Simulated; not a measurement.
# V(100) with 4 layers of random V-Cr, 2x2: scattering by chemical disorder

Wanted: resistance against the alloy's length, first V(100) with 4 layers of random V-Cr, 2x2.

Main program and level: unnamed code; plane-wave DFT, PBE, PAW files; ballistic transport by layer matching (Landauer), zero bias; PAW set soft_1.

### Step 1. The starting structure

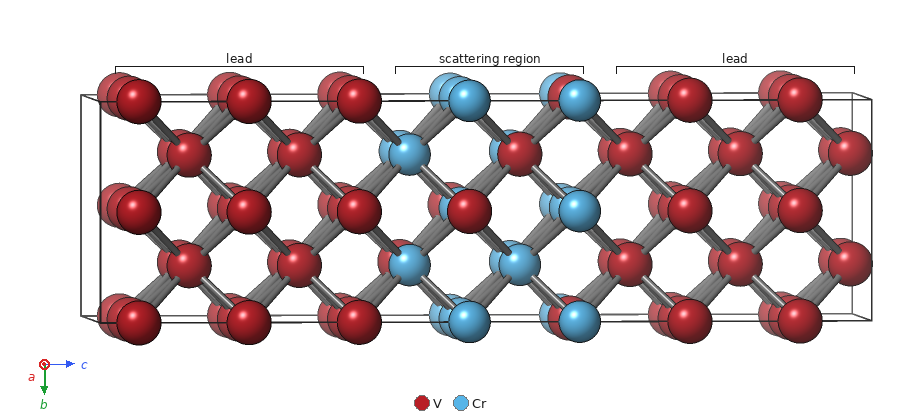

The cell as given, from the side, with the c axis across the page (vanadium red, chromium blue). Some periodic images of atoms are drawn too.

The cell holds 56 atoms: 44 V and 12 Cr. Its edges and angles: a = 6.052 Å, b = 6.052 Å, c = 21.182 Å, α = 90.0°, β = 90.0°, γ = 90.0°. It derives from V. Regions: lead, 40 atoms (40 V); scattering region, 16 atoms (12 Cr and 4 V). The structure is stacked along c, and the current runs across the ab planes.

### Step 2. With 4 alloy layers

In 4 layers a share of 0.75 of the sites is given to Cr at random. The layers about the cell's end stay perfect and serve as the lead. Energies from -0.05 to 0.05 eV in steps of 0.05 eV are too few for the program's thermal sum, so it prints no conductance; for a metal the transmission near the Fermi level serves, at a fraction of the cost.

input.yaml

```yaml
crystal:
  lattice:
    - [6.052, 0.0, 0.0]
    - [0.0, 6.052, 0.0]
    - [0.0, 0.0, 21.182]
  atoms:
    - { symbol: V, position: [0.0, 0.0, 0.0357142857] }
    - { symbol: V, position: [0.0, 0.5, 0.0357142857] }
    - { symbol: V, position: [0.5, 0.0, 0.0357142857] }
    - { symbol: V, position: [0.5, 0.5, 0.0357142857] }
    - { symbol: V, position: [0.25, 0.25, 0.1071428571] }
    - { symbol: V, position: [0.25, 0.75, 0.1071428571] }
    - { symbol: V, position: [0.75, 0.25, 0.1071428571] }
    - { symbol: V, position: [0.75, 0.75, 0.1071428571] }
    - { symbol: V, position: [0.0, 0.0, 0.1785714286] }
    - { symbol: V, position: [0.0, 0.5, 0.1785714286] }
    - { symbol: V, position: [0.5, 0.0, 0.1785714286] }
    - { symbol: V, position: [0.5, 0.5, 0.1785714286] }
    - { symbol: V, position: [0.25, 0.25, 0.25] }
    - { symbol: V, position: [0.25, 0.75, 0.25] }
    - { symbol: V, position: [0.75, 0.25, 0.25] }
    - { symbol: V, position: [0.75, 0.75, 0.25] }
    - { symbol: V, position: [0.0, 0.0, 0.3214285714] }
    - { symbol: V, position: [0.0, 0.5, 0.3214285714] }
    - { symbol: V, position: [0.5, 0.0, 0.3214285714] }
    - { symbol: V, position: [0.5, 0.5, 0.3214285714] }
    - { symbol: Cr, position: [0.25, 0.25, 0.3928571429] }
    - { symbol: V, position: [0.25, 0.75, 0.3928571429] }
    - { symbol: Cr, position: [0.75, 0.25, 0.3928571429] }
    - { symbol: Cr, position: [0.75, 0.75, 0.3928571429] }
    - { symbol: Cr, position: [0.0, 0.0, 0.4642857143] }
    - { symbol: V, position: [0.0, 0.5, 0.4642857143] }
    - { symbol: Cr, position: [0.5, 0.0, 0.4642857143] }
    - { symbol: Cr, position: [0.5, 0.5, 0.4642857143] }
    - { symbol: Cr, position: [0.25, 0.25, 0.5357142857] }
    - { symbol: Cr, position: [0.25, 0.75, 0.5357142857] }
    - { symbol: V, position: [0.75, 0.25, 0.5357142857] }
    - { symbol: Cr, position: [0.75, 0.75, 0.5357142857] }
    - { symbol: Cr, position: [0.0, 0.0, 0.6071428571] }
    - { symbol: Cr, position: [0.0, 0.5, 0.6071428571] }
    - { symbol: V, position: [0.5, 0.0, 0.6071428571] }
    - { symbol: Cr, position: [0.5, 0.5, 0.6071428571] }
    - { symbol: V, position: [0.25, 0.25, 0.6785714286] }
    - { symbol: V, position: [0.25, 0.75, 0.6785714286] }
    - { symbol: V, position: [0.75, 0.25, 0.6785714286] }
    - { symbol: V, position: [0.75, 0.75, 0.6785714286] }
    - { symbol: V, position: [0.0, 0.0, 0.75] }
    - { symbol: V, position: [0.0, 0.5, 0.75] }
    - { symbol: V, position: [0.5, 0.0, 0.75] }
    - { symbol: V, position: [0.5, 0.5, 0.75] }
    - { symbol: V, position: [0.25, 0.25, 0.8214285714] }
    - { symbol: V, position: [0.25, 0.75, 0.8214285714] }
    - { symbol: V, position: [0.75, 0.25, 0.8214285714] }
    - { symbol: V, position: [0.75, 0.75, 0.8214285714] }
    - { symbol: V, position: [0.0, 0.0, 0.8928571429] }
    - { symbol: V, position: [0.0, 0.5, 0.8928571429] }
    - { symbol: V, position: [0.5, 0.0, 0.8928571429] }
    - { symbol: V, position: [0.5, 0.5, 0.8928571429] }
    - { symbol: V, position: [0.25, 0.25, 0.9642857143] }
    - { symbol: V, position: [0.25, 0.75, 0.9642857143] }
    - { symbol: V, position: [0.75, 0.25, 0.9642857143] }
    - { symbol: V, position: [0.75, 0.75, 0.9642857143] }
kpoints:
  mp_grid: { grid: [4, 4, 1] }
hamiltonian:
  xc: pbe
  pseudopotentials: { kind: paw, paw: { folder: soft_1 } }
scf:
  occupations: { method: fermi_dirac, width: 0.1 }
output:
  transmission: { leads: [[0, 4]], kmesh: [8, 8], e_range: [-0.05, 0.05], de: 0.05 }
  write_potential: true
  write_density: true
  volumetric_format: npy
```

On the command line:

```console
dft run input.yaml --threads 4 --pin off --max-ram 15360MiB --backend cpu --events-out ev --progress --plain --runs-dir out
```

Numbers of over 12 decimals in the logs are rounded to 6 here.

The program printed:

```text
Engine: dft, aarch64-unknown-linux-gnu
Pseudopotentials: kind: paw
Pseudopotential: V, paw, valence charge 13, recommended cutoff 420 eV (normal), soft_1/V.paw
Pseudopotential: Cr, paw, valence charge 14, recommended cutoff 420 eV (normal), soft_1/Cr.paw
Functional definition: PBE
  parameter kappa = 0.804
  parameter beta = 0.066725
  exchange = pbe_x(kappa = kappa, mu = beta*pi^2/3)
  correlation = pbe_c(beta = beta)
Crystal: 56 atoms, lattice volume = 775.827 Å³
Basis set: ecut = 420 eV, 15155 PW (Γ)
Bands: 444, of which v1, the nominal top of the filled ones, is band 370 counted from 1 (369 counted from 0)
Symmetry: 4 space group operations
Space group: C2/m (ITA 12), of the structure as read, at distance tolerance 9.2e-5 Å
k-points: 7 of 16
Non-local potential: V, projectors of the file, l = 0: 3, l = 1: 2, l = 2: 3, l = 3: 1
Non-local potential: Cr, projectors of the file, l = 0: 3, l = 1: 2, l = 2: 3, l = 3: 1
PAW form: soft (Blöchl's): semilocal exchange-correlation on the pseudo side does not see the compensation charge
PAW one-centre angular grid: V, 590 points (default); XC on 64 Gauss nodes
PAW one-centre angular grid: Cr, 590 points (default); XC on 64 Gauss nodes
Initial density: superposition of atomic densities (chi_scale 0.1, normalization cell, long waves kept (reshape's long-wave potential 0.62 eV rms))
Initial wavefunctions: pseudopotential atomic-orbital guess
Functional: x = pbe(κ = 0.804, μ = 0.219515), c = pbe(β = 0.066725)
SCF iter   1: F=—  HF=-168850.261702 eV  |F-HF|=—  |Δ(HF+E_count)|=         —  Δρ=3.32e-1  dr2=1.48e4  ethr=3.10e-3  ⟨swp⟩=8.0  Hψ=12591  notcnv=0
preconditioner: auto → Kerker (q_TF=auto, 2.707 Å⁻¹)  [metal: Δε(μ)=0.006 eV  Ē_g=3.517 eV  σ=0.100 eV  W_gap=0.02  n_scr=262 (ndim 8)  ℏωp=22.8 eV  f_vac=0.000  D(μ)=62.71/eV (n_scr^D=740)]
SCF iter   2: F=—  HF=-168719.962143 eV  |F-HF|=—  |Δ(HF+E_count)|=    1.30e2  Δρ=2.55e-1  dr2=1.05e3  ethr=3.10e-3  ⟨swp⟩=22.9  Hψ=41380  notcnv=0  defer=23
SCF iter   3: F=—  HF=-168682.718366 eV  |F-HF|=—  |Δ(HF+E_count)|=    3.72e1  Δρ=5.81e-2  dr2=3.92e2  ethr=3.10e-3  ⟨swp⟩=13.4  Hψ=15176  notcnv=0  defer=29
SCF iter   4: F=—  HF=-168679.628421 eV  |F-HF|=—  |Δ(HF+E_count)|=    3.09e0  Δρ=4.17e-2  dr2=4.24e1  ethr=3.10e-3  ⟨swp⟩=12.1  Hψ=9197  notcnv=0  defer=31
SCF iter   5: F=—  HF=-168679.091000 eV  |F-HF|=—  |Δ(HF+E_count)|=   5.37e-1  Δρ=1.63e-2  dr2=1.30e1  ethr=3.10e-3  ⟨swp⟩=8.1  Hψ=5505  notcnv=0  defer=23
SCF iter   6: F=—  HF=-168678.904377 eV  |F-HF|=—  |Δ(HF+E_count)|=   1.87e-1  Δρ=8.17e-3  dr2=3.35e0  ethr=1.76e-3  ⟨swp⟩=6.7  Hψ=5973  notcnv=0  defer=29
SCF iter   7: F=—  HF=-168678.854838 eV  |F-HF|=—  |Δ(HF+E_count)|=   4.95e-2  Δρ=1.04e-3  dr2=1.81e-2  ethr=4.53e-4  ⟨swp⟩=5.4  Hψ=4013  notcnv=0  defer=21
SCF iter   8: F=—  HF=-168678.857715 eV  |F-HF|=—  |Δ(HF+E_count)|=   2.88e-3  Δρ=1.08e-3  dr2=3.10e-2  ethr=2.44e-6  ⟨swp⟩=3.9  Hψ=4948  notcnv=0  defer=8
SCF iter   9: F=—  HF=-168678.857065 eV  |F-HF|=—  |Δ(HF+E_count)|=   6.50e-4  Δρ=2.46e-4  dr2=1.84e-3  ethr=2.44e-6  ⟨swp⟩=2.4  Hψ=3252  notcnv=0  defer=3
SCF iter  10: F=—  HF=-168678.857013 eV  |F-HF|=—  |Δ(HF+E_count)|=   5.23e-5  Δρ=4.62e-5  dr2=2.97e-5  ethr=2.49e-7  ⟨swp⟩=2.9  Hψ=3738  notcnv=0  defer=2
SCF iter  11: F=—  HF=-168678.857424 eV  |F-HF|=—  |Δ(HF+E_count)|=   4.12e-4  Δρ=9.69e-6  dr2=1.09e-6  ethr=4.01e-9  ⟨swp⟩=2.9  Hψ=4314  notcnv=0  defer=3
SCF iter  12: F=—  HF=-168678.857424 eV  |F-HF|=—  |Δ(HF+E_count)|=   1.48e-7  Δρ=3.02e-6  dr2=5.19e-7  ethr=1.47e-10  ⟨swp⟩=2.9  Hψ=4386  notcnv=0  defer=1
SCF iter  13: F=-168678.857424 eV  HF=-168678.857424 eV  |F-HF|=7.72e-8  |Δ(HF+E_count)|=   1.14e-8  Δρ=1.28e-6  dr2=7.81e-8  ethr=1.35e-11  ⟨swp⟩=17.3  Hψ=15161  notcnv=0
SCF 1 converged in 13 iterations: F = -168678.857424 eV  dr2 = 7.81e-8
  greatest PAW one-centre occupation: 1.000 electrons in one spin orbital (limit 2), on the Cr atom at site 31 (counted from 0), in its partial waves of l = 0
transmission: 60 of 567 steps passed
transmission: 114 of 567 steps passed
[...]
transmission: 567 of 567 steps passed
SCF converged after 13 iterations
Free energy (F): -168678.857424 eV
Harris-Foulkes:  -168678.857424 eV  (|F-HF|=7.72e-8)
Internal energy: -168676.124221 eV  (E = F + TS)
E sigma→0 (E₀):  -168677.490822 eV
Entropy (-TS):   -2.733203 eV (-48.807 meV/atom)
Fermi energy:    15.900021 eV
--- Per-component energies (eV) ---
  E_band       = -8982.160372
  E_kinetic    = 16563.804729
  E_local      = -59769.815973  (includes V_loc(G=0)·N_el)
  E_nonlocal   = 4072.440988
  E_hartree    = 25417.652499
  E_xc         = -6432.708239
  E_vxc        = -8146.690625  (∫ρ·V_xc dr)
  E_paw        = -64119.927512  (= ΣΔE_a)
  E_vpaw       = -12537.228404  (= ΣTr[D̂ρ^β])
  E_aug_tail   = 0.051832  (compensation charges beyond the density's cutoff)
  E_ewald      = -84407.622544
  E_smearing   = -2.733203  (= −TS)
  E_closure    = 0.000000  (closes the sum)
  Σ components = -168678.857424   (vs F -168678.857424, Δ=0.00e0)
--- Band table (eV; the first three rows and the last of 7) ---
  k-point 0: bands = [... 366 lower, 16.2844, 16.3436, 16.3453, 16.3508, 16.3746, 16.3765, 16.4399, 16.4402, ... 70 higher]
  k-point 1: bands = [... 366 lower, 16.0789, 16.0961, 16.1010, 16.1326, 16.1571, 16.1943, 16.2151, 16.2212, ... 70 higher]
  k-point 2: bands = [... 366 lower, 15.7080, 15.7142, 15.7490, 15.7602, 15.7884, 15.7888, 15.7897, 15.7900, ... 70 higher]
  k-point 6: bands = [... 366 lower, 15.3726, 15.4039, 15.4368, 15.4423, 15.4431, 15.4465, 15.4574, 15.4600, ... 70 higher]
--- Transmission ---
  basis      : 325 plane waves across, 27 finite elements along
  points     : 21, standing for a mesh of 8 x 8
  energies   : 3 from -0.050000 to 0.050000 eV about the Fermi level, 0.050000 eV apart; the leads are filled to 0.000000 eV, and channels, transmission and decay are at 0.000000 eV
  crystal 0  : V4, at the sites [0, 4], period 1.5130 Å, over 15.13 Å; its Hamiltonian steps by up to 2.1 meV
    offset         : up to 0.0000 Å between an atom of the period and one for which it stands
    channels       : 1.004688e1 a spin
    conductance    : none, the energies end too early or step too widely for 300 K: set another output.transmission.e_range or a lower de, or, where they end at an eighth of basis.ecutwfc, a higher one
  junction   : crystal 0 to crystal 0, 0.70 to 20.37 Å
    transmission   : 5.425745e0 a spin
    conductance    : none, the energies end too early or step too widely for 300 K: set another output.transmission.e_range or a lower de, or, where they end at an eighth of basis.ecutwfc, a higher one
```

The job ended after 9.8 min (4 threads of Arm Neoverse V1, shared host; peak memory 6.9 GiB).

The column dr2 measures how far the density is from self-consistency, as an energy; F and HF (Harris–Foulkes) agree once it is small.

This run has no spin polarisation, although Cr and V can carry a moment.

Numbers from this step:

```
free energy                                    : -168678.8574 eV
energy at zero smearing                        : -168677.4908 eV
Fermi energy                                   : 15.90 eV
cell area                                      : 36.63 Å²
transmission per spin nearest the Fermi level  : 5.426
open channels per spin nearest the Fermi level : 10.05
step of the lead's potential                   : 2.1 meV
```

Per spin. Table of transmission, zone mean by energy, zero at the Fermi level:

```
energy (eV)  transmission, zone mean
    -0.0500                     5.64
     0.0000                     5.43
     0.0500                     5.30
```

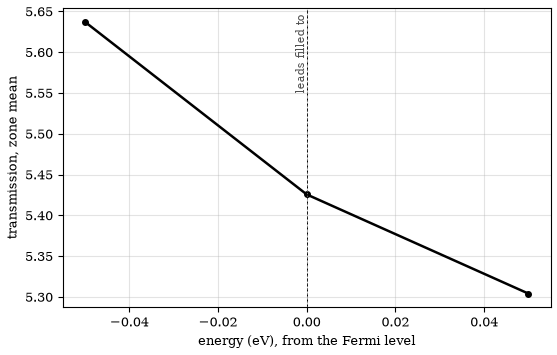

Transmission, zone mean against energy.

Per spin. Open channels, zone mean, lead against energy, zero at the Fermi level:

```
energy (eV)  open channels, zone mean, lead
    -0.0500                            10.5
     0.0000                            10.0
     0.0500                            9.42
```

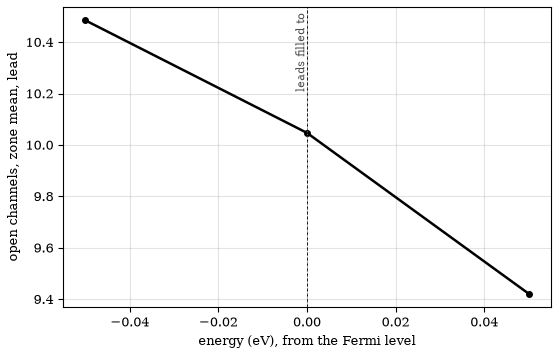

Open channels, zone mean, lead, plotted against energy.

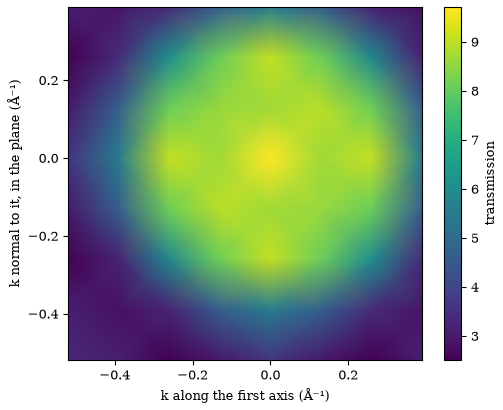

Transmission over k1 and k2. At 0.0000 eV from the Fermi level.

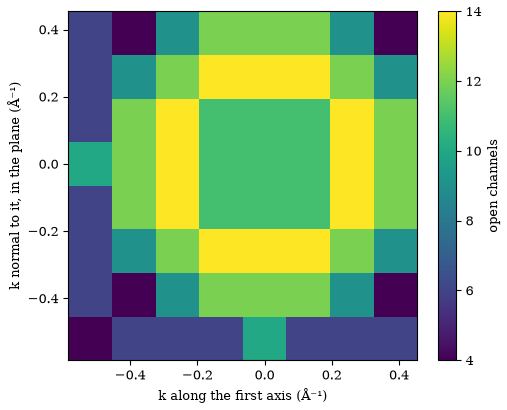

Open channels over k1 and k2. At 0.0000 eV from the Fermi level.

Over the solved energies the transmission per spin lies between 5.30 and 5.64, out of 9.98 channels of the lead on average (up to 10.5).

[end of part 1 of 2]

[Logs are printed without paths, hosts, clocks, repeated set-up lines and the standing remarks that a program may print on its own settings, such as how far it seeks lower states.]

[Hosts, paths, dates, database ids (printed as entryN), source tags and the programs' standing remarks are cut or masked in the printed files.]
